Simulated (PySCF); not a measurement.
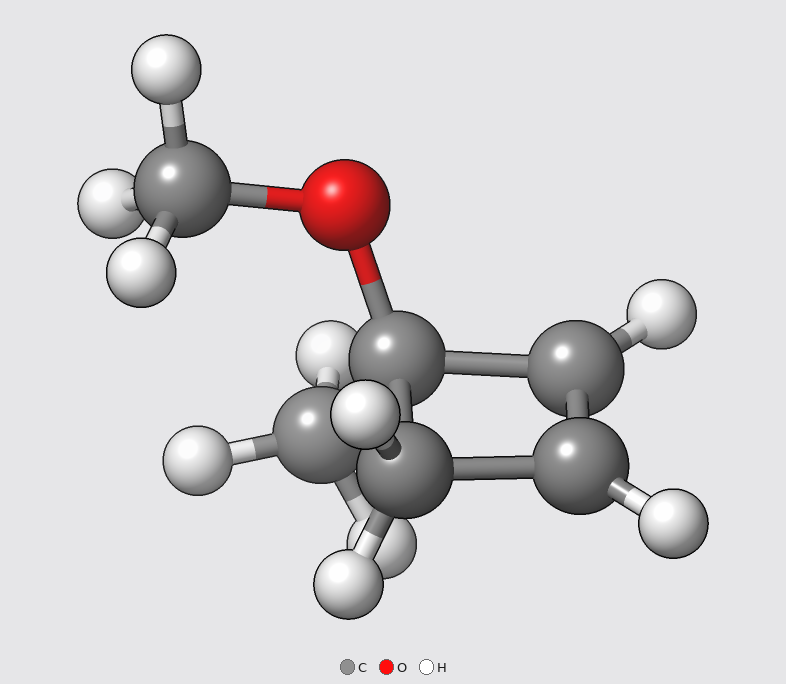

Geometry: an end point of a reaction path computed with GFN2-xTB. Properties computed with PBE0/pcSseg-1, gas phase (PySCF 2.14.0).

**What is the HOMO–LUMO gap?**

7.51 eV.

**What is the HOMO energy (Kohn–Sham orbital)?**

−7.16 eV.

**Estimate the dipole moment.**

1.37 D.

The PBE0/pcSseg-1 NMR shielding run behind this (17 atoms in its input) needed 17 s on one thread of Intel Xeon Platinum 8559C, with a peak memory of 0.77 GiB. The host was shared, so the time is rough.
